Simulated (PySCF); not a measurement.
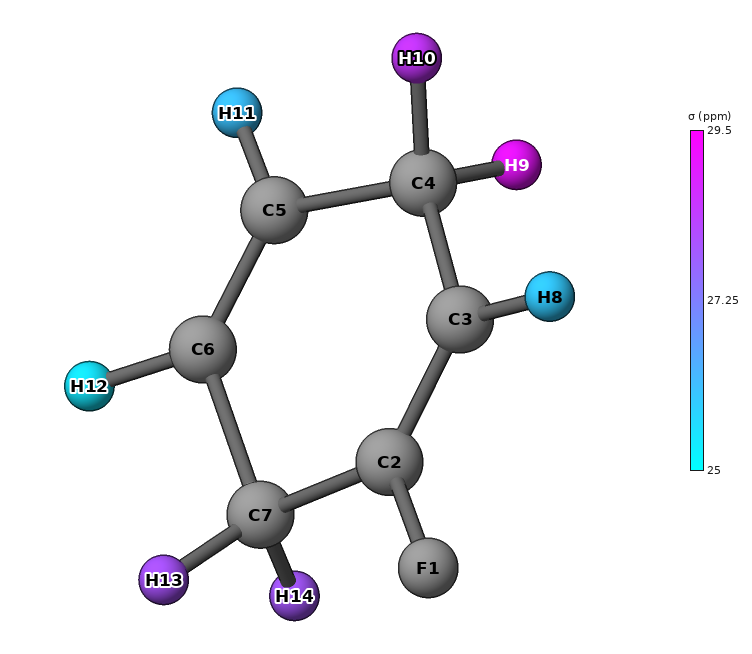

Atoms are coloured by their isotropic NMR shieldings (H only, the others grey). Geometry: a frame of a GFN2-xTB molecular-dynamics simulation, not a minimum. Method: GIAO PBE0/pcSseg-1 NMR shielding, non-relativistic, gas phase (PySCF 2.14.0).

Give the isotropic NMR shieldings of the H atoms atom by atom.

```
atom  σ (ppm)
  H8    25.92
  H9    29.11
 H10    28.53
 H11    26.07
 H12    25.42
 H13    28.02
 H14    27.95
```

Time and hardware: the PBE0/pcSseg-1 NMR shielding run behind this (14 atoms in its input) took 42 s of wall time on one thread (processor not recorded).
